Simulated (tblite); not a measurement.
**C₇H₈OS: geometry relaxation**

C₇H₈OS, SMILES C[S@@](=O)c1ccccc1, computed with GFN2-xTB geometry optimisation, gas phase (tblite 0.8.0).

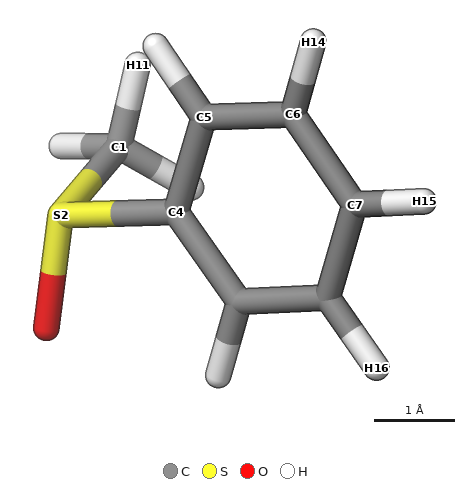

Figure 1. The structure as given in the input (stick view, seen at a tilt; atoms are numbered from 1 in the order of the input). Bond lengths as drawn: C–C 1.39 to 1.41 Å, C–H 1.08 to 1.10 Å, C–S 1.80 to 1.83 Å and O–S 1.49 Å.

## Input
```
{"job": {"xc": "GFN2-xTB", "basis": "xTB", "kind": "relax"}, "charge": 0, "multiplicity": 1}
C      2.653000     0.361100     0.499600
S      1.611100     1.333700    -0.646000
O      2.026900     0.943200    -2.027700
C      0.058700     0.477100    -0.318200
C     -0.654500     0.749700     0.869100
C     -1.862600     0.094900     1.123500
C     -2.355800    -0.836300     0.216400
C     -1.649100    -1.112800    -0.948000
C     -0.446400    -0.466100    -1.217200
H      3.678200     0.683700     0.387700
H      2.325000     0.544100     1.528500
H      2.563800    -0.703600     0.266400
H     -0.288000     1.486100     1.583500
H     -2.405600     0.316100     2.033400
H     -3.298700    -1.339500     0.426300
H     -2.049000    -1.840000    -1.651000
H      0.086000    -0.679500    -2.136200
```

The first line tells a small driver script what to run in tblite; the rest is the geometry in Å.

Machine: 1 CPU thread, shared host.

Command:
```bash
OMP_NUM_THREADS=1 python <driver script> task.json out
```

## Log
```
step      E/eV     max force
  0    -716.53767    1.713
  1    -716.60151    0.727
  2    -716.61402    0.251
  3    -716.62057    0.149
  4    -716.62295    0.153
  5    -716.62520    0.087
  6    -716.62654    0.085
  7    -716.62788    0.099
  8    -716.62897    0.092
  9    -716.62979    0.070
 10    -716.63023    0.058
 11    -716.63054    0.045
 12    -716.63086    0.047
 13    -716.63126    0.046
 14    -716.63160    0.047
 15    -716.63183    0.036
 16    -716.63200    0.039
 17    -716.63219    0.042
 18    -716.63243    0.048
 19    -716.63267    0.044
 20    -716.63287    0.032
 21    -716.63303    0.032
 22    -716.63316    0.029
 23    -716.63326    0.026
 24    -716.63332    0.018
 25    -716.63337    0.016
 26    -716.63341    0.017
 27    -716.63345    0.019
 28    -716.63350    0.020
 29    -716.63358    0.021
 30    -716.63368    0.026
 31    -716.63380    0.037
 32    -716.63394    0.041
 33    -716.63407    0.034
 34    -716.63417    0.023
 35    -716.63425    0.022
 36    -716.63434    0.031
 37    -716.63445    0.038
 38    -716.63455    0.032
 39    -716.63463    0.022
 40    -716.63469    0.018
 41    -716.63473    0.020
 42    -716.63476    0.021
 43    -716.63479    0.016
 44    -716.63481    0.010
 45    -716.63483    0.010
 46    -716.63484    0.008
 47    -716.63485    0.006
 48    -716.63485    0.005
 49    -716.63485    0.005
 50    -716.63486    0.005
 51    -716.63486    0.005
 52    -716.63487    0.004
 53    -716.63487    0.005
 54    -716.63488    0.007
 55    -716.63489    0.009
 56    -716.63491    0.010
 57    -716.63493    0.012
 58    -716.63495    0.013
 59    -716.63497    0.012
 60    -716.63499    0.011
 61    -716.63501    0.010
 62    -716.63503    0.009
 63    -716.63504    0.008
 64    -716.63506    0.008
 65    -716.63507    0.009
 66    -716.63509    0.008
 67    -716.63510    0.011
 68    -716.63512    0.013
 69    -716.63514    0.011
 70    -716.63516    0.007
 71    -716.63516    0.005
 72    -716.63516    0.005
 73    -716.63517    0.007
 74    -716.63518    0.007
 75    -716.63518    0.004
 76    -716.63518    0.004
 77    -716.63519    0.005
 78    -716.63519    0.005
 79    -716.63520    0.005
 80    -716.63520    0.003
 81    -716.63520    0.002
```

## Trajectory as extended XYZ (Å, eV, eV/Å), 12 frames, from step=0 to step=81
```
17
Properties=species:S:1:pos:R:3:forces:R:3 step=0 energy=-716.53767
C     2.6530    0.3611    0.4996   -0.1820  -0.6210   0.5470
S     1.6111    1.3337   -0.6460    0.4120   0.3720  -1.6210
O     2.0269    0.9432   -2.0277   -0.4180   0.2240   1.3580
C     0.0587    0.4771   -0.3182   -1.0250  -0.7460   0.7330
C    -0.6545    0.7497    0.8691    0.0150  -0.1910  -0.5720
C    -1.8626    0.0949    1.1235    0.5230   0.1530  -0.2410
C    -2.3558   -0.8363    0.2164    0.0400   0.0620   0.0480
C    -1.6491   -1.1128   -0.9480   -0.0220   0.0410   0.0590
C    -0.4464   -0.4661   -1.2172   -0.1030   0.2530   0.2970
H     3.6782    0.6837    0.3877    0.1130   0.0530  -0.1100
H     2.3250    0.5441    1.5285    0.0240  -0.0160  -0.3200
H     2.5638   -0.7036    0.2664    0.0660   0.2360   0.0270
H    -0.2880    1.4861    1.5835   -0.0010  -0.2130  -0.2830
H    -2.4056    0.3161    2.0334    0.0470  -0.0280  -0.0980
H    -3.2987   -1.3395    0.4263    0.2800   0.1160  -0.1090
H    -2.0490   -1.8400   -1.6510    0.1640   0.1760   0.1250
H     0.0860   -0.6795   -2.1362    0.0670   0.1270   0.1600
17
Properties=species:S:1:pos:R:3:forces:R:3 step=7 energy=-716.62788
C     2.6413    0.3527    0.5066    0.0140  -0.0390   0.0390
S     1.5964    1.3452   -0.6598    0.0300   0.0670   0.0080
O     2.0072    0.9319   -2.0002   -0.0340  -0.0400  -0.0580
C     0.0476    0.4478   -0.2963   -0.0520  -0.0200   0.0150
C    -0.6558    0.7442    0.8576    0.0120   0.0270   0.0950
C    -1.8508    0.0969    1.1184    0.0030   0.0000   0.0100
C    -2.3465   -0.8316    0.2175    0.0050   0.0090   0.0120
C    -1.6500   -1.1098   -0.9455    0.0240  -0.0180  -0.0190
C    -0.4537   -0.4631   -1.2055    0.0340  -0.0340  -0.0290
H     3.6694    0.6801    0.3777   -0.0510   0.0190  -0.0090
H     2.3119    0.5439    1.5211   -0.0220  -0.0080  -0.0050
H     2.5630   -0.7009    0.2628   -0.0420  -0.0020  -0.0120
H    -0.2719    1.4754    1.5523    0.0390   0.0360   0.0190
H    -2.3976    0.3173    2.0228   -0.0020   0.0160   0.0050
H    -3.2801   -1.3325    0.4204   -0.0290  -0.0200   0.0080
H    -2.0378   -1.8306   -1.6495    0.0040   0.0070  -0.0200
H     0.1003   -0.6549   -2.1102    0.0680   0.0010  -0.0570
17
Properties=species:S:1:pos:R:3:forces:R:3 step=14 energy=-716.63160
C     2.6296    0.3490    0.5062   -0.0120   0.0030  -0.0040
S     1.5906    1.3463   -0.6659    0.0230  -0.0120   0.0130
O     1.9874    0.9187   -2.0071   -0.0020  -0.0060  -0.0080
C     0.0464    0.4475   -0.2906    0.0090   0.0190   0.0010
C    -0.6502    0.7450    0.8677    0.0170   0.0130  -0.0020
C    -1.8457    0.0964    1.1242    0.0110   0.0130  -0.0120
C    -2.3368   -0.8302    0.2176    0.0030  -0.0130   0.0030
C    -1.6393   -1.1126   -0.9455    0.0080   0.0170  -0.0100
C    -0.4428   -0.4659   -1.2046    0.0130   0.0130   0.0100
H     3.6551    0.6832    0.3769   -0.0270  -0.0370   0.0090
H     2.2980    0.5383    1.5211   -0.0170  -0.0040  -0.0390
H     2.5444   -0.7041    0.2578    0.0020   0.0420  -0.0010
H    -0.2596    1.4813    1.5553   -0.0140  -0.0110   0.0060
H    -2.4001    0.3215    2.0231    0.0060  -0.0100   0.0040
H    -3.2722   -1.3297    0.4173   -0.0270  -0.0160   0.0040
H    -2.0328   -1.8254   -1.6548    0.0110  -0.0080   0.0090
H     0.1209   -0.6472   -2.1087   -0.0070  -0.0030   0.0160
17
Properties=species:S:1:pos:R:3:forces:R:3 step=22 energy=-716.63316
C     2.6180    0.3475    0.5005    0.0020  -0.0090  -0.0010
S     1.5948    1.3510   -0.6771    0.0080  -0.0240   0.0150
O     1.9804    0.9076   -2.0164    0.0100   0.0100  -0.0060
C     0.0499    0.4595   -0.2880   -0.0170   0.0040  -0.0080
C    -0.6473    0.7504    0.8716    0.0030   0.0080  -0.0030
C    -1.8411    0.0966    1.1242   -0.0010   0.0070   0.0100
C    -2.3321   -0.8303    0.2180    0.0130   0.0060   0.0020
C    -1.6303   -1.1094   -0.9429    0.0010  -0.0050  -0.0050
C    -0.4355   -0.4590   -1.1987    0.0010   0.0020  -0.0060
H     3.6487    0.6682    0.3853   -0.0150  -0.0040   0.0160
H     2.2711    0.5372    1.5099    0.0090  -0.0060  -0.0220
H     2.5271   -0.7035    0.2474   -0.0090   0.0170   0.0030
H    -0.2622    1.4820    1.5674   -0.0050  -0.0020  -0.0170
H    -2.3943    0.3166    2.0246   -0.0060  -0.0010   0.0200
H    -3.2681   -1.3313    0.4157    0.0030  -0.0020   0.0040
H    -2.0169   -1.8261   -1.6516    0.0050  -0.0130  -0.0030
H     0.1309   -0.6450   -2.0999    0.0000   0.0130   0.0040
17
Properties=species:S:1:pos:R:3:forces:R:3 step=29 energy=-716.63358
C     2.6131    0.3438    0.4979    0.0050  -0.0080   0.0190
S     1.5971    1.3521   -0.6792   -0.0150  -0.0130   0.0050
O     1.9829    0.9086   -2.0185   -0.0010   0.0090   0.0000
C     0.0476    0.4648   -0.2901    0.0000   0.0120  -0.0070
C    -0.6488    0.7551    0.8702    0.0090   0.0040  -0.0040
C    -1.8408    0.0985    1.1258    0.0160  -0.0060  -0.0010
C    -2.3283   -0.8311    0.2201   -0.0040   0.0090  -0.0120
C    -1.6280   -1.1095   -0.9423    0.0180  -0.0070   0.0030
C    -0.4353   -0.4557   -1.1999    0.0050   0.0080   0.0020
H     3.6455    0.6613    0.3929    0.0010  -0.0040  -0.0120
H     2.2631    0.5336    1.5053   -0.0120  -0.0070   0.0110
H     2.5187   -0.7061    0.2437   -0.0020   0.0040  -0.0040
H    -0.2629    1.4871    1.5647   -0.0050   0.0060  -0.0080
H    -2.3917    0.3132    2.0296    0.0020   0.0050  -0.0060
H    -3.2636   -1.3331    0.4179    0.0020  -0.0130   0.0090
H    -2.0098   -1.8319   -1.6483   -0.0050   0.0030   0.0050
H     0.1343   -0.6388   -2.0998   -0.0150  -0.0010   0.0000
17
Properties=species:S:1:pos:R:3:forces:R:3 step=36 energy=-716.63434
C     2.5998    0.3326    0.5008   -0.0030  -0.0020  -0.0080
S     1.6005    1.3573   -0.6777   -0.0260   0.0130  -0.0110
O     1.9868    0.9185   -2.0186    0.0110   0.0030   0.0110
C     0.0438    0.4801   -0.2995    0.0160  -0.0100   0.0070
C    -0.6490    0.7682    0.8631   -0.0020   0.0030  -0.0060
C    -1.8332    0.1011    1.1259   -0.0070   0.0060  -0.0010
C    -2.3175   -0.8343    0.2248    0.0050  -0.0150   0.0060
C    -1.6191   -1.1121   -0.9386    0.0000   0.0060  -0.0080
C    -0.4347   -0.4470   -1.2047    0.0050   0.0050   0.0000
H     3.6346    0.6433    0.4023    0.0080   0.0020   0.0080
H     2.2427    0.5151    1.5072    0.0020   0.0020  -0.0010
H     2.5006   -0.7138    0.2364   -0.0070  -0.0170  -0.0060
H    -0.2671    1.5076    1.5515    0.0000   0.0000   0.0050
H    -2.3819    0.3105    2.0317   -0.0040   0.0190   0.0080
H    -3.2461   -1.3456    0.4296    0.0000  -0.0120   0.0100
H    -1.9983   -1.8428   -1.6370    0.0010   0.0050  -0.0130
H     0.1311   -0.6266   -2.1072   -0.0010  -0.0090  -0.0020
17
Properties=species:S:1:pos:R:3:forces:R:3 step=44 energy=-716.63481
C     2.5902    0.3249    0.5003    0.0030   0.0000   0.0000
S     1.6013    1.3623   -0.6761    0.0010   0.0100  -0.0020
O     1.9937    0.9293   -2.0169   -0.0020   0.0020   0.0030
C     0.0438    0.4861   -0.3035    0.0040   0.0030  -0.0030
C    -0.6504    0.7767    0.8576    0.0040  -0.0030  -0.0010
C    -1.8301    0.1041    1.1258   -0.0020   0.0050   0.0010
C    -2.3092   -0.8401    0.2308    0.0040  -0.0010   0.0020
C    -1.6141   -1.1126   -0.9361   -0.0040  -0.0020  -0.0030
C    -0.4337   -0.4425   -1.2074    0.0010  -0.0030   0.0040
H     3.6274    0.6302    0.4108    0.0070  -0.0010  -0.0020
H     2.2295    0.5025    1.5063   -0.0040  -0.0010   0.0020
H     2.4851   -0.7193    0.2278    0.0000  -0.0040  -0.0030
H    -0.2709    1.5202    1.5432    0.0000   0.0010  -0.0010
H    -2.3772    0.3186    2.0316   -0.0100  -0.0010   0.0020
H    -3.2308   -1.3616    0.4431    0.0040   0.0010  -0.0010
H    -1.9909   -1.8436   -1.6354   -0.0080  -0.0060  -0.0020
H     0.1293   -0.6231   -2.1116    0.0020   0.0000   0.0060
17
Properties=species:S:1:pos:R:3:forces:R:3 step=51 energy=-716.63486
C     2.5902    0.3242    0.4998   -0.0010  -0.0010  -0.0020
S     1.6015    1.3636   -0.6755    0.0020   0.0020   0.0010
O     1.9941    0.9323   -2.0167   -0.0030   0.0020   0.0010
C     0.0440    0.4865   -0.3035    0.0000  -0.0010  -0.0010
C    -0.6505    0.7776    0.8574   -0.0010  -0.0010  -0.0010
C    -1.8302    0.1048    1.1257   -0.0010   0.0010   0.0000
C    -2.3080   -0.8407    0.2313   -0.0020   0.0010   0.0010
C    -1.6138   -1.1131   -0.9362   -0.0010   0.0000   0.0030
C    -0.4333   -0.4428   -1.2069    0.0000  -0.0030   0.0010
H     3.6281    0.6281    0.4114   -0.0010   0.0010  -0.0010
H     2.2282    0.5007    1.5056    0.0020  -0.0010   0.0010
H     2.4839   -0.7196    0.2260    0.0010  -0.0030  -0.0030
H    -0.2712    1.5219    1.5422   -0.0020   0.0010   0.0000
H    -2.3793    0.3193    2.0305    0.0010   0.0000   0.0000
H    -3.2288   -1.3632    0.4445    0.0000   0.0010  -0.0020
H    -1.9925   -1.8441   -1.6348    0.0050   0.0000   0.0010
H     0.1305   -0.6234   -2.1106    0.0020  -0.0010   0.0000
17
Properties=species:S:1:pos:R:3:forces:R:3 step=58 energy=-716.63495
C     2.5906    0.3192    0.4963    0.0010   0.0050  -0.0020
S     1.6004    1.3670   -0.6704    0.0050   0.0010  -0.0030
O     1.9892    0.9461   -2.0160    0.0050  -0.0010  -0.0030
C     0.0446    0.4869   -0.3014   -0.0060   0.0050   0.0040
C    -0.6527    0.7807    0.8571   -0.0080   0.0000   0.0030
C    -1.8323    0.1076    1.1250   -0.0050  -0.0060   0.0000
C    -2.3078   -0.8398    0.2315    0.0000  -0.0060  -0.0010
C    -1.6107   -1.1149   -0.9335    0.0010  -0.0030  -0.0010
C    -0.4293   -0.4456   -1.2034   -0.0020   0.0040   0.0030
H     3.6287    0.6230    0.4099    0.0010   0.0010  -0.0070
H     2.2293    0.4927    1.5030    0.0000  -0.0130   0.0010
H     2.4836   -0.7231    0.2165   -0.0010   0.0050   0.0050
H    -0.2771    1.5283    1.5402    0.0050  -0.0010  -0.0010
H    -2.3833    0.3222    2.0287    0.0020   0.0070  -0.0010
H    -3.2288   -1.3624    0.4434   -0.0010   0.0030  -0.0010
H    -1.9875   -1.8476   -1.6313    0.0020  -0.0020  -0.0010
H     0.1362   -0.6283   -2.1056    0.0000   0.0010   0.0050
17
Properties=species:S:1:pos:R:3:forces:R:3 step=66 energy=-716.63509
C     2.5915    0.3130    0.4901    0.0000  -0.0030   0.0030
S     1.5989    1.3731   -0.6636    0.0020  -0.0020   0.0010
O     1.9850    0.9656   -2.0140    0.0020  -0.0050   0.0000
C     0.0436    0.4899   -0.2979    0.0000   0.0040   0.0060
C    -0.6580    0.7863    0.8573   -0.0040  -0.0030   0.0040
C    -1.8369    0.1114    1.1239   -0.0070   0.0010  -0.0030
C    -2.3082   -0.8400    0.2322    0.0030   0.0000  -0.0060
C    -1.6056   -1.1190   -0.9287    0.0050   0.0030  -0.0060
C    -0.4246   -0.4484   -1.1968    0.0060   0.0040   0.0030
H     3.6297    0.6167    0.4033   -0.0040   0.0010  -0.0020
H     2.2328    0.4741    1.4998    0.0030   0.0030   0.0010
H     2.4828   -0.7266    0.2015    0.0010   0.0020  -0.0080
H    -0.2850    1.5370    1.5388   -0.0010  -0.0040  -0.0020
H    -2.3911    0.3297    2.0246   -0.0030   0.0020   0.0010
H    -3.2306   -1.3616    0.4409    0.0040   0.0010   0.0050
H    -1.9774   -1.8547   -1.6262   -0.0020  -0.0040   0.0050
H     0.1460   -0.6343   -2.0951   -0.0050   0.0010  -0.0010
17
Properties=species:S:1:pos:R:3:forces:R:3 step=73 energy=-716.63517
C     2.5918    0.3086    0.4863    0.0040  -0.0020   0.0030
S     1.5987    1.3763   -0.6587   -0.0060  -0.0030  -0.0010
O     1.9834    0.9742   -2.0112   -0.0030  -0.0010  -0.0020
C     0.0430    0.4924   -0.2948    0.0010   0.0020  -0.0010
C    -0.6621    0.7901    0.8580    0.0040   0.0010   0.0000
C    -1.8413    0.1150    1.1223    0.0020   0.0030   0.0000
C    -2.3080   -0.8395    0.2319    0.0010  -0.0010   0.0010
C    -1.6015   -1.1210   -0.9260    0.0030   0.0010  -0.0010
C    -0.4213   -0.4486   -1.1929    0.0020   0.0020   0.0010
H     3.6296    0.6130    0.3985    0.0020  -0.0010   0.0020
H     2.2363    0.4621    1.4983    0.0000  -0.0010  -0.0020
H     2.4820   -0.7283    0.1882    0.0020   0.0020   0.0010
H    -0.2908    1.5417    1.5393   -0.0020   0.0000  -0.0010
H    -2.3984    0.3349    2.0209   -0.0040   0.0020   0.0010
H    -3.2294   -1.3622    0.4406   -0.0050  -0.0040   0.0010
H    -1.9701   -1.8610   -1.6206    0.0000  -0.0010  -0.0010
H     0.1511   -0.6359   -2.0899   -0.0020   0.0030   0.0010
17
Properties=species:S:1:pos:R:3:forces:R:3 step=81 energy=-716.63520
C     2.5938    0.3069    0.4848    0.0000  -0.0010   0.0000
S     1.5985    1.3766   -0.6573    0.0000   0.0000   0.0000
O     1.9800    0.9760   -2.0111    0.0010   0.0000   0.0000
C     0.0428    0.4933   -0.2929    0.0020   0.0000   0.0000
C    -0.6638    0.7914    0.8588    0.0000   0.0010  -0.0010
C    -1.8436    0.1165    1.1217    0.0010   0.0000   0.0010
C    -2.3081   -0.8400    0.2321    0.0000   0.0010   0.0000
C    -1.6000   -1.1219   -0.9247    0.0010   0.0000   0.0000
C    -0.4204   -0.4482   -1.1911    0.0000   0.0010   0.0000
H     3.6316    0.6118    0.3977   -0.0010   0.0010  -0.0020
H     2.2386    0.4575    1.4973   -0.0010  -0.0010  -0.0010
H     2.4843   -0.7292    0.1839    0.0020  -0.0010   0.0010
H    -0.2938    1.5439    1.5398   -0.0020   0.0000   0.0000
H    -2.4029    0.3382    2.0184   -0.0010  -0.0010   0.0010
H    -3.2294   -1.3635    0.4400    0.0000  -0.0010   0.0010
H    -1.9667   -1.8630   -1.6191   -0.0010   0.0000  -0.0010
H     0.1520   -0.6342   -2.0882    0.0010   0.0000   0.0000
```

## Results in brief

- outcome: converged
- total energy: −716.6352 eV
- wall time: 0.85 s
- peak memory: 0.18 GiB

Hardware: one thread of Arm Neoverse N1. The machine was shared with other jobs.
